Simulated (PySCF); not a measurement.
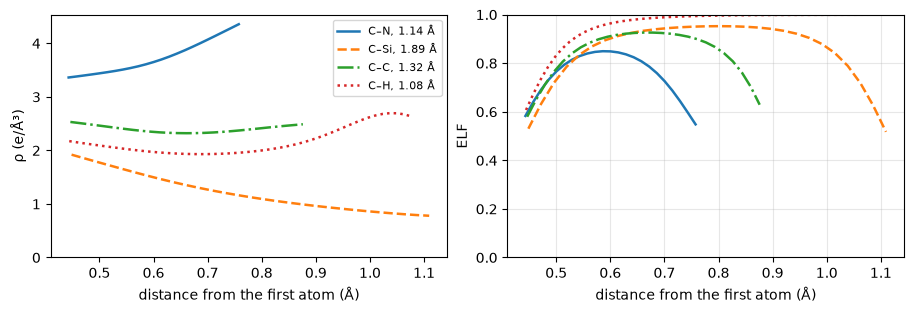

*C7H8N2Si. Total electron density and ELF along straight lines between neighbouring atoms. The curves leave out the atomic cores.*

Geometry: GFN2-xTB.

Computed with PBE0/pcSseg-1, SCF density, gas phase, non-relativistic in PySCF.

The calculation's input:

```
{"job": {"kind": "nmr", "xc": "PBE0", "basis": "pcSseg-1"}, "charge": 0, "multiplicity": 1}
C      2.629650     0.883345    -0.298111
C      1.467445     0.257661    -0.219231
C      0.525784     0.196156     0.963943
C     -0.629386    -0.613344     0.318149
C     -0.844337    -1.863547     0.967337
N     -1.000429    -2.883586     1.466220
C     -1.960483     0.151902     0.248169
C     -1.794279     1.413644    -0.423649
N     -1.640023     2.416397    -0.951018
Si     0.371110    -0.773891    -1.359378
H      3.036772     1.438495     0.533978
H      3.221470     0.869225    -1.197600
H      0.970014    -0.318208     1.818906
H      0.205431     1.186423     1.292695
H     -2.344183     0.345500     1.257392
H     -2.706952    -0.438395    -0.293217
H     -0.302209    -0.121372    -2.476593
H      0.785846    -2.140087    -1.659648
```

Launched as:

```sh
OMP_NUM_THREADS=1 python probes_run.py task.json out
```

> What can be read from the curves?

C–N (1.14 Å): ρ at the midpoint is about 3.6 e/Å³; the ELF peaks at about 0.85 between the atoms; a short, multiple covalent bond.
C–Si (1.89 Å): ρ at the midpoint is about 0.91 e/Å³; the ELF peaks at about 0.95 between the atoms (localised, covalent bonding).
C–C (1.32 Å): the density is about 2.3 e/Å³ at the midpoint; the ELF peaks at about 0.95 between the atoms (a short, multiple covalent bond).
C–H (1.08 Å): the density is about 2 e/Å³ at the midpoint; the ELF climbs to about 1 towards the hydrogen, as it does in any bond to H; a covalent bond by its length.

The PBE0/pcSseg-1 NMR shielding run behind this (18 atoms in its input) took 1.7 min on one thread of Arm Neoverse N1, with a peak memory of 0.92 GiB. The host was shared with other jobs, which can slow a run.
